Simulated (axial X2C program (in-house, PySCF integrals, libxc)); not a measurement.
## Relativistic diatomic calculation for ZrF⁻

- system: ZrF⁻, single determinant with Ω = 1.
- method: HF, two-component X2C with atomic mean-field Coulomb and Gaunt terms, Zr dyall-av4z, F dyall-av4z (cores contracted) (axial X2C program (in-house, PySCF integrals, libxc))

**What the run reported**

- outcome: not converged in a step after the SCF shown
- hardware: 1 thread of Arm Neoverse N1, 90 GiB of memory available, shared host
- wall time: 22 s
- peak memory: 0.57 GiB

**Diagnosis**

The SCF whose log is shown converged, but a later step did not. The run therefore gave no full result. Hartree–Fock lacks correlation, so it usually binds too weakly.

**The input**
```
{"zs": [40, 9], "q": -1, "bas": ["dyall-av4z", "dyall-av4z"], "levels": ["PBE0", "HF", "PW91", "TPSSh"], "cc": false, "r0": 2.18, "npts": 10, "nst": 2, "ntry": 6}
```

The line is the task of a batch: nuclear charges, charge, bases, the levels to run, a first guess of the distance and further settings. This report covers HF with spin-orbit coupling. The log is that of the reference distance 1.921 Å.

The run was one of a batch that the task file lists, launched with:
```bash
python <driver script> task.json out
```

**The program's output**
```
two-component X2C + atomic mean field  HF
basis functions 273  fitting functions 1141  grid points 5082
iter        total energy     max residual
   1      -3694.487841698     4.34e-01
   2      -3694.516308323     9.23e-03
   3      -3694.519011598     4.74e-02
   4      -3694.520197809     1.43e-02
   5      -3694.520704426     8.90e-03
   6      -3694.520864123     6.62e-03
   7      -3694.520973756     1.14e-03
   8      -3694.521015670     1.41e-03
   9      -3694.521065403     2.78e-03
  10      -3694.521141464     2.82e-03
  11      -3694.521325001     2.10e-03
  12      -3694.521553203     3.36e-03
  13      -3694.522000413     2.92e-03
  14      -3694.522667209     3.99e-03
  15      -3694.522747490     1.94e-03
  16      -3694.522758373     1.07e-03
  17      -3694.522810998     2.57e-04
  18      -3694.522814192     2.11e-04
  19      -3694.522816551     1.15e-04
  20      -3694.522816913     8.82e-05
  21      -3694.522817226     5.08e-05
  22      -3694.522817322     3.66e-05
  23      -3694.522817430     2.27e-05
  24      -3694.522817474     1.41e-05
  25      -3694.522817493     7.49e-06
  26      -3694.522817498     4.90e-06
  27      -3694.522817500     3.33e-06
  28      -3694.522817501     1.95e-06
converged
one-electron -5309.70514522  Coulomb 1640.93223013  exact exchange -123.31451157  xc functional 0.00000000  nuclear repulsion 99.16907649  atomic mean-field constant -1.60446734
```

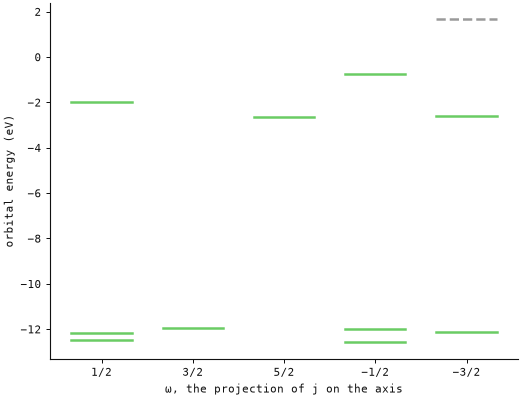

**Figure 1.** Orbital energies near the frontier at 1.92 Å, filled (solid) and empty (dashed). The highest filled spinor (−1/2; 51 % Zr s, 39 % Zr p) lies at −0.76 eV, the lowest empty one (−3/2; 100 % Zr p) at 1.65 eV.
